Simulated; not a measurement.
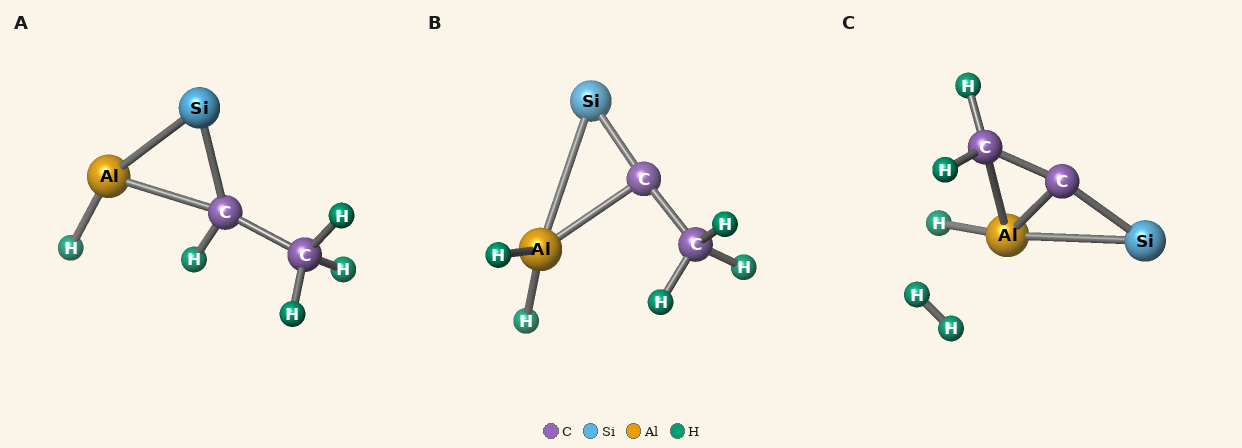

3 stationary structures of one formula. Geometries: PBE-D4/def2-SVP. Electronic energies: PBE-D4/def2-SVP, without zero-point energy. No frequency run is at hand to confirm each as a minimum. Each is one conformer, not always the lowest.

Which structure is the most stable?

A is lowest; B lies 0.175 eV above it, C lies 0.947 eV above it.

Cost: 3 timed runs behind this (inputs of 9 atoms) took 18 to 34 s of wall time each, on 2 threads of Arm Neoverse V1. The hosts were shared, so the times are rough. The program was a development build.
